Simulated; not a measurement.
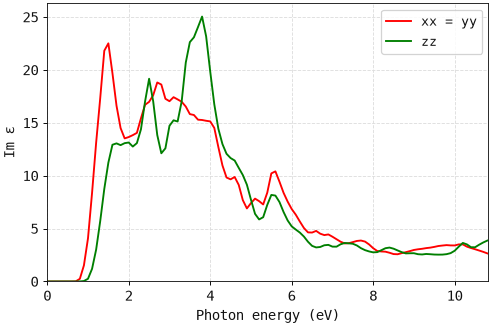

Imaginary part of the dielectric function from interband transitions, 18×18×18 mesh, 0.1 eV broadening.

System: ScAuSe₂, space group R-3m, 4 atoms in the cell.

```cif
data_structure
_symmetry_space_group_name_H-M 'P 1'
_symmetry_Int_Tables_number 1
_cell_length_a 6.5268
_cell_length_b 6.5268
_cell_length_c 6.5268
_cell_angle_alpha 35.494
_cell_angle_beta 35.494
_cell_angle_gamma 35.494
_cell_volume 83.76
loop_
_atom_site_label
_atom_site_type_symbol
_atom_site_fract_x
_atom_site_fract_y
_atom_site_fract_z
_atom_site_occupancy
Sc1 Sc 0.50000 0.50000 0.50000 1
Se1 Se 0.24717 0.24717 0.24717 1
Se2 Se 0.75283 0.75283 0.75283 1
Au1 Au 0.00000 0.00000 0.00000 1
```

Method: DFT PBEsol, scalar-relativistic, plane waves, PAW, no spin polarisation, 12×12×12 k mesh, 420 eV cutoff.

### Where does absorption set in?

The smallest direct gap is 0.86 eV; Im ε reaches a twentieth of its peak at about 0.9 eV.

### Where are the main peaks of Im ε?

The most prominent peaks of Im ε (xx = yy) lie at 1.5 eV (23), 2.7 eV (19) and 5.6 eV (10). For zz they lie at 2.5 eV (19) and 3.8 eV (25).

Independent particles: no excitons or local fields. The structure was built from a prototype or by substitution, so it need not be a known phase. Spin-orbit coupling is left out, which matters for Au.

Cost: the PBEsol single point behind this (4 atoms in its input) needed 14 min of wall time on one thread (processor not recorded). The program was a development build.
